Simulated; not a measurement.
**Exact exchange and the electronic atomisation energy of C3H6O3 (1,3,5-trioxane)**

C3H6O3 has 12 atoms, charge 0, and is taken as a singlet. SMILES: `C1OCOCO1`. The coordinates come from a PBE0-D4/def2-TZVP relaxation. The six-membered ring is boat-like, not the chair, which as a rule lies lower.

The electronic atomisation energy y, in eV, basis def2-SVP; a is the functional's share of exact exchange. Programs: an electronic-structure code.

```
functional  program     a  y (eV)
    r2SCAN  unnamed     0   50.90
    revPBE  unnamed     0   50.12
     B3LYP  unnamed   0.2   50.33
      PBE0  unnamed  0.25       ?
     BHLYP  unnamed   0.5   48.36
```

Q: Fit y = c + s·a to the known rows and predict PBE0.

A: 
1. Means of the 4 rows: a = 0.1750, y = 49.927.
2. Σ(Δa)² = 0.1675, Σ(Δa·Δy) = -0.70325, so the slope is -0.70325/0.1675 = -4.1985.
3. Intercept: 49.927 − (-4.1985) × 0.1750 = 50.662. The largest residual of the fit is 0.54.
4. PBE0: 50.662 + (-4.1985) × 0.25 = 49.61 eV.

The run gave 50.93 eV, so the prediction is off by -1.32 eV, more than the scatter of the fit. The rows mix families of semi-local functionals, which the line can't see.

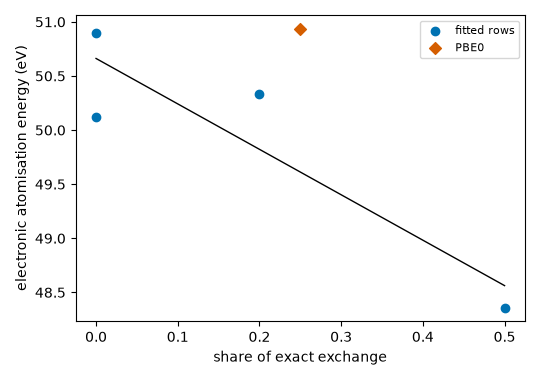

The fitted line, with the withheld row.

Cost: 20 timed runs behind this needed 0.08 to 9.3 s of wall time each (median 0.19 s), on one thread of Intel Xeon 6975P-C (Granite Rapids). Launch command of the longest: `dft run run.yaml --threads 1 --pin off --max-ram 3480MiB --events-out events.jsonl --progress --plain --runs-dir runs`. The hosts were shared, and the program was a development build.
